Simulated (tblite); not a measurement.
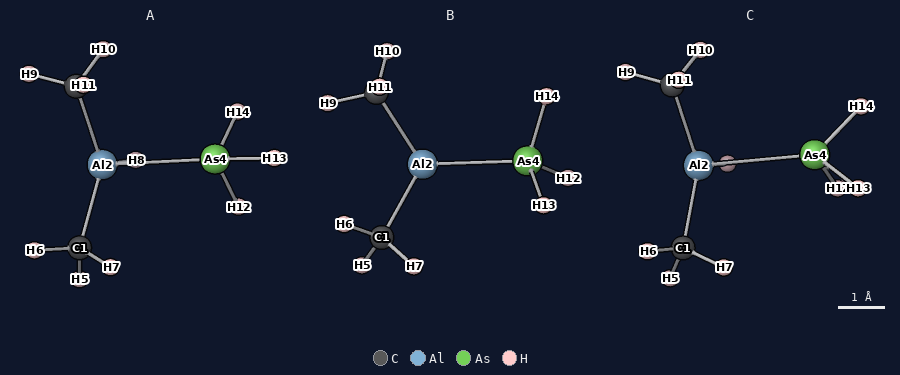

3 geometries from one relaxation of C2H10AlAs, in shuffled order. A ball-and-stick model, seen face on.

These are results of tblite, GFN2-xTB geometry optimisation, gas phase, not measurements. 

Order the frames from highest to lowest energy.

B, C, A. They are steps 0, 91, 161, at +1.557 eV, +0.042 eV relative to the last. The largest move after the best rigid fit is that of an H atom, 1.25 Å. By element the largest moves are H 1.25 Å, As 0.45 Å, Al 0.45 Å, C 0.30 Å. Some distances before and after: Al–As 2.435 → 2.739 Å, As–H 1.566 → 1.488 Å, As–H 1.560 → 1.510 Å, C–H 1.129 → 1.096 Å. Bond angles that change, for instance: Al–As–H 114.1° → 174.1°, As–Al–H 110.1° → 85.6°, C–Al–C 108.8° → 128.4°. The energy falls by 1.557 eV in 161 geometry steps. The run took 0.96 s on 1 thread of Intel(R) Xeon(R) Platinum 8488C, on a shared host.
